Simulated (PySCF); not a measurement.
## Electronic structure of C₆H₁₃BO₂Si (SMILES CCCB1OCOC=C1[SiH3]) in real space

Input

```
{"job": {"kind": "nmr", "xc": "PBE0", "basis": "pcSseg-1"}, "charge": 0, "multiplicity": 1}
C      3.283519     0.363206    -0.576034
C      1.803521     0.047064    -0.756629
C      1.162828    -0.453771     0.546727
B     -0.392655    -0.720658     0.364709
O     -0.796733    -1.989855     0.119014
C     -2.151173    -2.248356    -0.067863
O     -2.866205    -1.241165    -0.730147
C     -2.578768     0.036824    -0.351471
C     -1.463113     0.413462     0.286189
Si    -1.220852     2.197100     0.803796
H      3.418754     1.126532     0.187504
H      3.713805     0.726894    -1.506876
H      3.829700    -0.526461    -0.270121
H      1.279886     0.943913    -1.094995
H      1.685986    -0.715386    -1.529402
H      1.683638    -1.361276     0.855972
H      1.332000     0.301482     1.317304
H     -2.613723    -2.421662     0.924665
H     -2.255312    -3.151538    -0.680797
H     -3.369310     0.702041    -0.678427
H     -0.044684     2.784669     0.156258
H     -1.034040     2.247150     2.258624
H     -2.411825     2.966776     0.432078
```

Run with:

```sh
OMP_NUM_THREADS=1 python probes_run.py task.json out
```

Geometry: GFN2-xTB.

The calculation used PBE0/pcSseg-1, SCF density, gas phase, non-relativistic (PySCF).

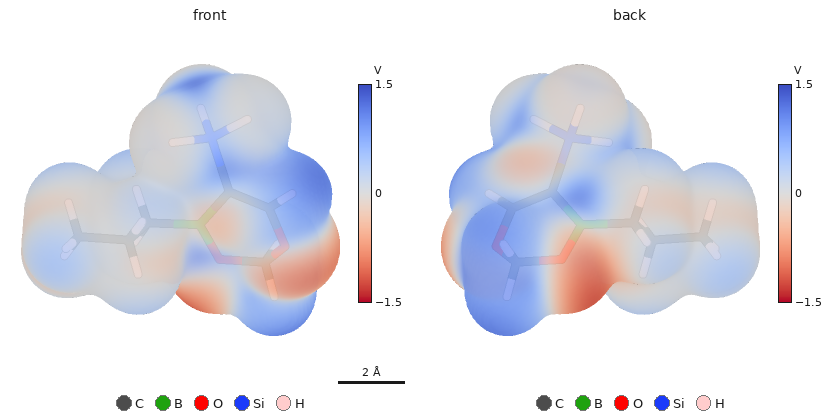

Figure 1. The molecular electrostatic potential painted on the density surface at 0.002 e/bohr³, seen from the front and from behind; the colour scale runs from red (negative) to blue (positive).

Question: Describe the electrostatic potential map.

Answer: The most negative region (about −1.1 V, or −25 kcal/mol for a unit charge) lies over O5, the most positive (about +1.1 V, or +25 kcal/mol for a unit charge) over Si10, H19 and H20. O5 is a likely acceptor of a hydrogen bond.

Question: How polar is the molecule by this calculation?

Answer: Its dipole moment is 1.07 D.

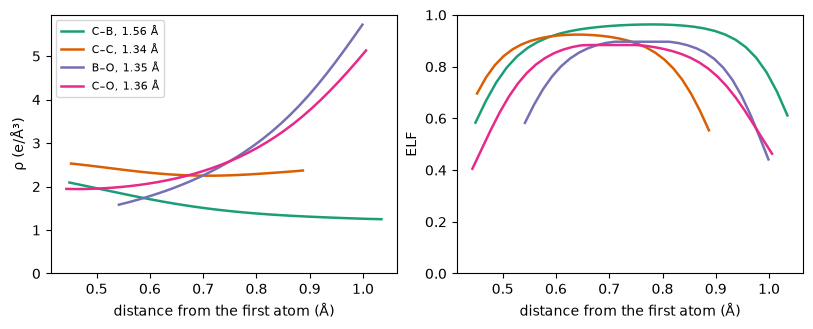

Figure 2. Total electron density and ELF along straight lines between neighbouring atoms. The curves leave out the atomic cores.

Question: What kind of bonding do the profiles show?

Answer: C–B (1.56 Å): ρ is about 1.4 e/Å³ halfway; the ELF peaks at about 0.95 between the atoms; localised, covalent bonding.
C–C (1.34 Å): ρ at the midpoint is about 2.3 e/Å³; the ELF peaks at about 0.90 between the atoms; a multiple bond.
B–O (1.35 Å): ρ at the midpoint is about 2.1 e/Å³; the ELF peaks at about 0.90 between the atoms, as expected for a short, strongly polar bond.
C–O (1.36 Å): ρ is about 2.3 e/Å³ halfway, with its minimum of 1.9 e/Å³ about 0.5 Å from C; the ELF peaks at about 0.90 between the atoms, as expected for a polar covalent bond.

Cost: the PBE0/pcSseg-1 NMR shielding run behind this (23 atoms in its input) took 2 min (wall time) on one thread of Arm Neoverse N1, with a peak memory of 1.2 GiB. The host was shared, so the time is rough.
